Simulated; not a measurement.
Run report: RaSi3, single-point calculation

System: RaSi3 (4 atoms in the cell).
Method: DFT PBE, scalar-relativistic, plane waves, PAW, no spin polarisation.

The structure was built on a prototype by a generator; it need not be a known phase. It belongs to a series of runs on one base structure; here: volume 25.846 Å³/atom.

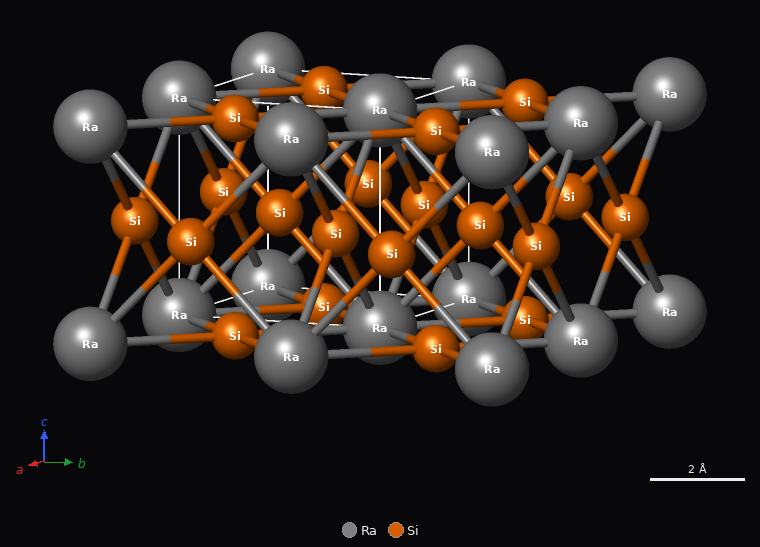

The input geometry (ball-and-stick view of the cell of the calculation, repeated 2 × 2 × 1, seen slightly off an axis).

Key numbers

- outcome: converged
- space group (tolerance 0.01 Å): Pm-3m (221)
- electrons treated: 32
- free energy: −17263.1350 eV
- Fermi energy: 8.377 eV
- pressure: −2.75 GPa
- largest force (length of the vector): under 0.001 eV/Å
- hardware: 4 threads of an x86-64 CPU, shared host
- wall time: 5.5 s (CPU time 8.6 s)
- peak memory: 0.6 GiB

Notes

Spin–orbit coupling is left out, which matters for Ra.

Input file
```yaml
crystal:
  lattice:
    - [4.6933628129, 0.0, 0.0]
    - [0.0, 4.6933628129, 0.0]
    - [0.0, 0.0, 4.6933628129]
  atoms:
    - { symbol: Ra, position: [0.0, 0.0, 0.0] }
    - { symbol: Si, position: [0.0, 0.5, 0.5] }
    - { symbol: Si, position: [0.5, 0.5, 0.0] }
    - { symbol: Si, position: [0.5, 0.0, 0.5] }
basis:
  ecutwfc: 600
  ecutrho_ratio: 5
kpoints:
  mp_grid: { grid: [4, 4, 4] }
hamiltonian:
  xc: pbe
scf:
  occupations: { method: gaussian, width: 0.05 }
output:
  forces: true
  stress: true
  eigenvalues: true
```

Output
```
Engine: dft, x86_64-unknown-linux-gnu
Pseudopotentials: kind: paw
Pseudopotential: Ra, paw, valence charge 20, recommended cutoff 540 eV (normal), Ra.paw
Pseudopotential: Si, paw, valence charge 4, recommended cutoff 420 eV (normal), Si.paw
Functional definition: PBE
  parameter kappa = 0.804
  parameter beta = 0.06672455060314922
  exchange = pbe_x(kappa = kappa, mu = beta*pi^2/3)
  correlation = pbe_c(beta = beta)
Crystal: 4 atoms, lattice volume = 103.384 Å³
Basis set: ecut = 600 eV, 3407 PW (Γ), exchange–correlation on 90×90×90 points (8 copies of the dense FFT grid, shifted against one another)
Bands: 20, of which v1, the nominal top of the filled ones, is band 16 counted from 1 (15 counted from 0)
Symmetry: 48 space group operations
Space group: Pm-3m (ITA 221), of the structure as read, at distance tolerance 4.7e-5 Å
k-points: 10 of 64
Non-local potential: Ra, projectors of the file, l = 0: 3, l = 1: 3, l = 2: 3, l = 3: 3
Non-local potential: Si, projectors of the file, l = 0: 2, l = 1: 2, l = 2: 2
PAW form: soft (Blöchl's): semilocal exchange-correlation on the pseudo side does not see the compensation charge
PAW one-centre angular grid: Ra, 590 points (default); XC on 64 Gauss nodes
PAW one-centre angular grid: Si, 110 points (default); XC on 64 Gauss nodes
Initial density: superposition of atomic densities (chi_scale 0.1, normalization cell, long waves kept (reshape's long-wave potential 0.00 eV rms))
Initial wavefunctions: pseudopotential atomic-orbital guess
Functional: x = pbe(κ = 0.804, μ = 0.2195149727645171), c = pbe(β = 0.06672455060314922)
SCF iter   1: F=—  HF=-17264.086762 eV  |F-HF|=—  |Δ(HF+E_count)|=         —  Δρ=2.80e-2  dr2=2.73e0  ethr=3.10e-3  ⟨swp⟩=7.2  Hψ=1126  notcnv=0
preconditioner: auto → Resta (q_TF=auto, 2.244 Å⁻¹)  ε∞=5.3  [insulator: Δε(μ)=0.188 eV  Ē_g=7.918 eV  σ=0.050 eV  W_gap=0.99  n_scr=18 (ndim 8)  ℏωp=16.3 eV  f_vac=0.000  D(μ)=0.10/eV (n_scr^D=0)  ε∞_Penn≈5.3]
SCF iter   2: F=—  HF=-17263.360724 eV  |F-HF|=—  |Δ(HF+E_count)|=   7.26e-1  Δρ=1.37e-2  dr2=6.57e-1  ethr=3.10e-3  ⟨swp⟩=3.2  Hψ=403  notcnv=0  defer=2
SCF iter   3: F=—  HF=-17263.134105 eV  |F-HF|=—  |Δ(HF+E_count)|=   2.27e-1  Δρ=1.89e-3  dr2=3.65e-3  ethr=2.05e-3  ⟨swp⟩=3.3  Hψ=375  notcnv=0  defer=2
SCF iter   4: F=—  HF=-17263.134999 eV  |F-HF|=—  |Δ(HF+E_count)|=   8.94e-4  Δρ=3.66e-4  dr2=1.57e-4  ethr=1.14e-5  ⟨swp⟩=2.7  Hψ=372  notcnv=0  defer=2
SCF iter   5: F=—  HF=-17263.135029 eV  |F-HF|=—  |Δ(HF+E_count)|=   3.01e-5  Δρ=7.88e-5  dr2=9.20e-6  ethr=4.90e-7  ⟨swp⟩=2.5  Hψ=297  notcnv=0  defer=2
SCF iter   6: F=—  HF=-17263.135022 eV  |F-HF|=—  |Δ(HF+E_count)|=   6.96e-6  Δρ=1.33e-5  dr2=2.17e-7  ethr=2.87e-8  ⟨swp⟩=2.0  Hψ=257  notcnv=0  defer=2
SCF iter   7: F=-17263.135022 eV  HF=-17263.135022 eV  |F-HF|=1.06e-10  |Δ(HF+E_count)|=   7.79e-8  Δρ=2.80e-6  dr2=7.18e-9  ethr=3.13e-10  ⟨swp⟩=7.6  Hψ=1099  notcnv=0
SCF 1 converged in 7 iterations: F = -17263.135022 eV  dr2 = 7.18e-9
  greatest PAW one-centre occupation: 0.994 electrons in one spin orbital (limit 2), on the Ra atom at site 0 (counted from 0), in its partial waves of l = 2
```

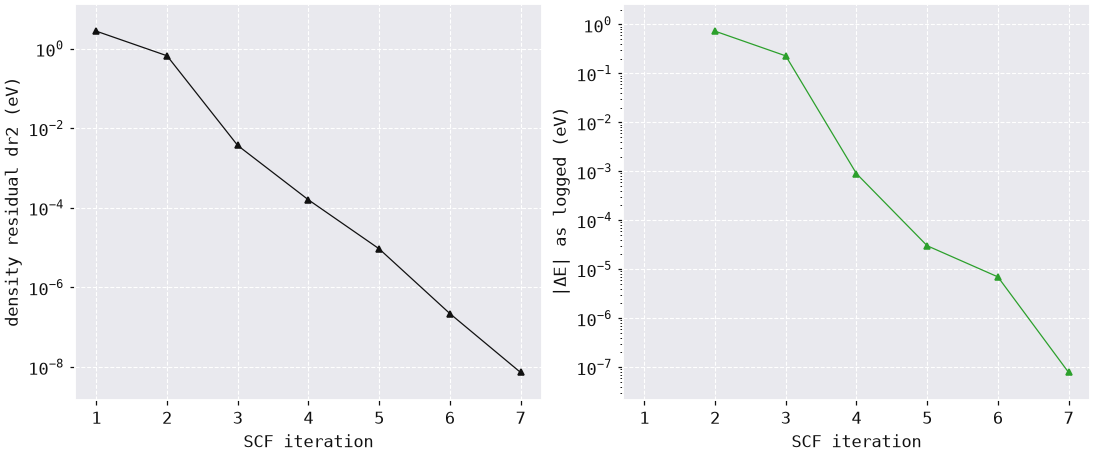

Convergence of the self-consistent field: density residual dr2 and size of the energy change against the SCF iteration. The residual falls at every step.

```
SCF converged after 7 iterations
Free energy (F): -17263.135022 eV
Harris-Foulkes:  -17263.135022 eV  (|F-HF|=1.06e-10)
Internal energy: -17263.130433 eV  (E = F + TS)
E sigma→0 (E₀):  -17263.132728 eV
Entropy (-TS):   -0.004588 eV (-1.147 meV/atom)
Fermi energy:    8.377429 eV
--- Per-component energies (eV) ---
  E_band       = -525.944953
  E_kinetic    = 435.626043
  E_local      = -3377.430632  (includes V_loc(G=0)·N_el)
  E_nonlocal   = 562.655231
  E_hartree    = 1305.286157
  E_xc         = -760.497193
  E_vxc        = -330.340995  (∫ρ·V_xc dr)
  E_paw        = -12964.112046  (= ΣΔE_a)
  E_vpaw       = -427.024367  (= ΣTr[D̂ρ^β])
  E_aug_tail   = 0.000230  (compensation charges beyond the density's cutoff)
  E_ewald      = -2464.658223
  E_smearing   = -0.004588  (= −TS)
  E_closure    = -0.000000  (closes the sum)
  Σ components = -17263.135022   (vs F -17263.135022, Δ=0.00e0)
--- Forces (eV/Å), atoms counted from 1 ---
  atom   1  Ra    -0.00000000    -0.00000000    -0.00000000
  atom   2  Si    -0.00000000     0.00000000     0.00000000
  atom   3  Si    -0.00000000     0.00000000    -0.00000000
  atom   4  Si    -0.00000000     0.00000000    -0.00000000
  max |Σ_I F_I| component: 2.92e-30 eV/Å
--- Stress (GPa, compression-positive) ---
       -2.747779      -0.000000       0.000000
        0.000000      -2.747779       0.000000
        0.000000      -0.000000      -2.747779
  P = ⅓ Tr σ = -2.7478 GPa (-27.478 kbar)
--- Band table (eV; the first three rows and the last of 10) ---
  k-point 0: bands = ["-53.9330", "-53.9330", "-53.9302", "-53.9302", "-53.9302", "-20.0536", "-2.1487", "-2.1487", "-2.1487", "-0.8806", "3.1615", "3.1615", "6.8974", "6.8974", "6.8974", "9.5981", "9.5981", "9.5981", "11.4438", "11.5960"]
  k-point 1: bands = ["-53.9330", "-53.9329", "-53.9302", "-53.9302", "-53.9302", "-20.0481", "-2.7400", "-2.1051", "-2.1051", "-0.0481", "2.6725", "3.3626", "6.6941", "6.6941", "7.2959", "8.0760", "8.9660", "8.9660", "11.3191", "12.0352"]
  k-point 2: bands = ["-53.9330", "-53.9329", "-53.9302", "-53.9302", "-53.9302", "-20.0426", "-3.1108", "-2.0603", "-2.0603", "1.0655", "1.5929", "3.6147", "6.4224", "6.4224", "7.1511", "8.8764", "8.8764", "8.9286", "9.3375", "11.3120"]
  k-point 9: bands = ["-53.9329", "-53.9329", "-53.9302", "-53.9302", "-53.9302", "-20.0225", "-2.5101", "-2.5101", "-2.5101", "1.6370", "1.6370", "1.6370", "4.5914", "7.4621", "7.4621", "7.4621", "12.0591", "12.2653", "12.2653", "12.2653"]
```
